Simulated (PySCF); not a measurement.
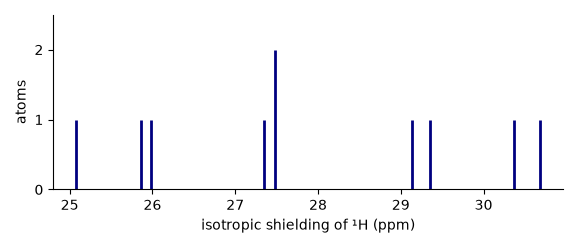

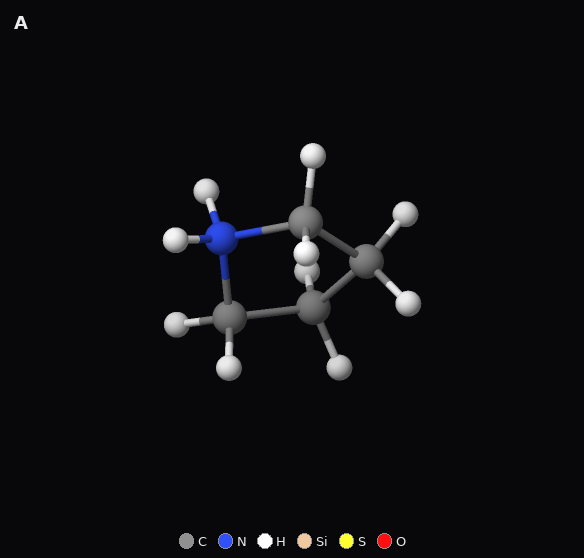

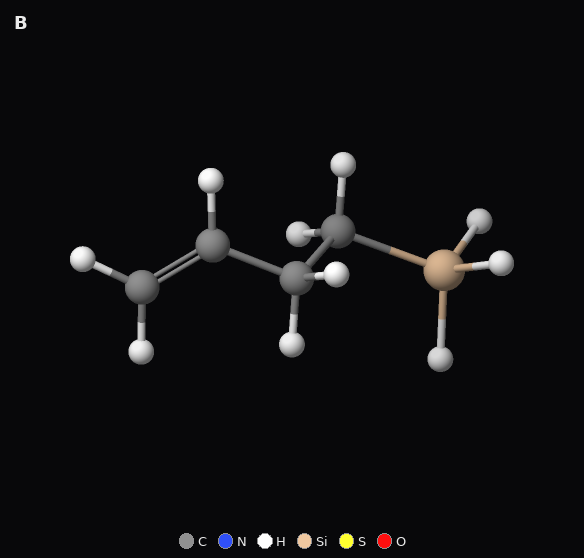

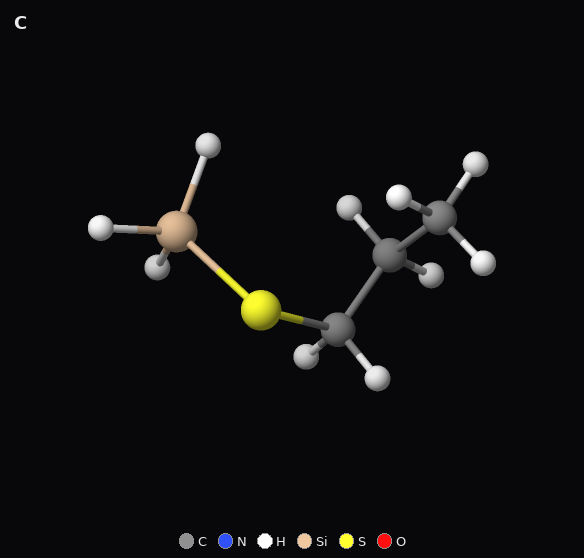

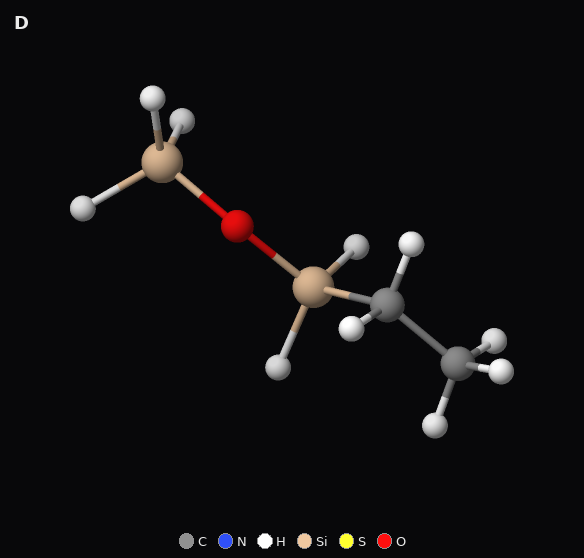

The sticks are computed shieldings of one of the molecules, for one fixed geometry (PBE0-D3(BJ)/def2-SVP) without averaging over rotations. Low shielding means a high chemical shift. Method: GIAO PBE0/pcSseg-1 NMR shielding, non-relativistic, IEF-PCM chloroform (PySCF 2.14.0).

**Which molecule gives this pattern?**

B, `C=CCC[SiH3]`. Its 10 H atoms give lines at 25.08, 25.86, 25.99, 27.35, 27.48 (2 atoms), 29.13, 29.35, 30.37, 30.68 ppm.

Run times: 4 timed runs behind this (PBE0/pcSseg-1 NMR shielding; inputs of 15 atoms) needed 22 to 43 s of wall time each, on one thread (processor not recorded).
